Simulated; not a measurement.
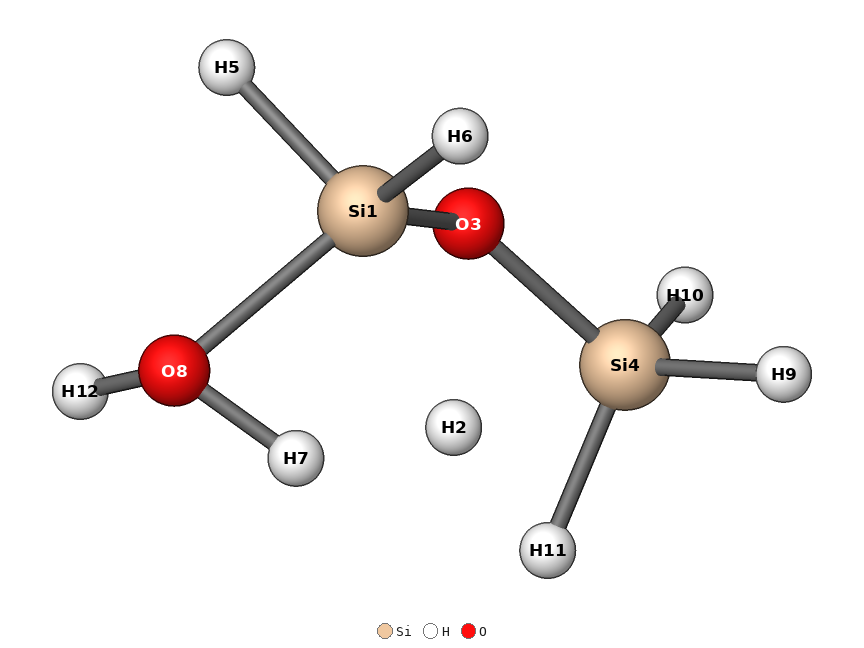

Sticks follow a distance rule. Harmonic vibrations computed with RKS PBE0-D4/def2-TZVP at a stationary point of the same level.

Question: How many imaginary frequencies does it have?

Answer: A first-order saddle point: one imaginary frequency, 1125i cm⁻¹.

Question: How many vibrational modes are there, and where do they lie?

Answer: 30 modes: 1125i, 66, 108, 122, 166, 405, 500, 587, 639, 645, 713, 733, 808, 879, 948, 956, 958, 978, 1012, 1061, 1098, 1369, 1570, 2148, 2160, 2219, 2224, 2231, 2242, 3814 cm⁻¹.

Cost: the PBE0-D4/def2-TZVP vibrational analysis behind this (12 atoms in its input) needed 5.1 min of wall time on 4 threads of Intel Xeon at 2.5 GHz. The host was shared, and the program was a development build.
